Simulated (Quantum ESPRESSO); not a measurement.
# Band gap under strain: 1T-HfS₂ monolayer

Runs of 1T-HfS₂ monolayer, by RPBE in Quantum ESPRESSO; each point is a run of its own. Spin–orbit coupling is left out.

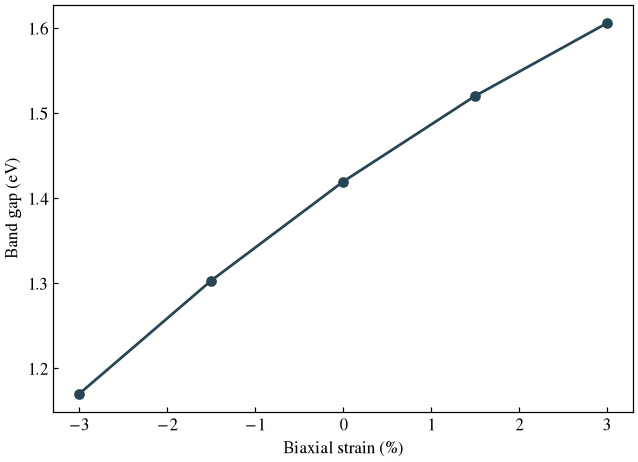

The gap is 1.42 eV in the starting cell, from which the strain counts, 1.17 eV at −3 % and 1.61 eV at +3 %. Among these cells the one at +1.5 % has the lowest energy, so the starting cell isn't quite the equilibrium of this functional. The gaps are taken between the mesh's k-points, so a finer mesh can make them a little smaller.

Values given without a source come from calculations.

Cost of the run (Quantum ESPRESSO, whole script of 5 runs, RPBE, HfS2, k-mesh 12×12×1, cutoff 40 Ry): 3.8 min of wall time on 2 MPI ranks of AMD EPYC 9R45 (Zen 5), shared host.

[This study's Quantum ESPRESSO runs used version 7.5.]
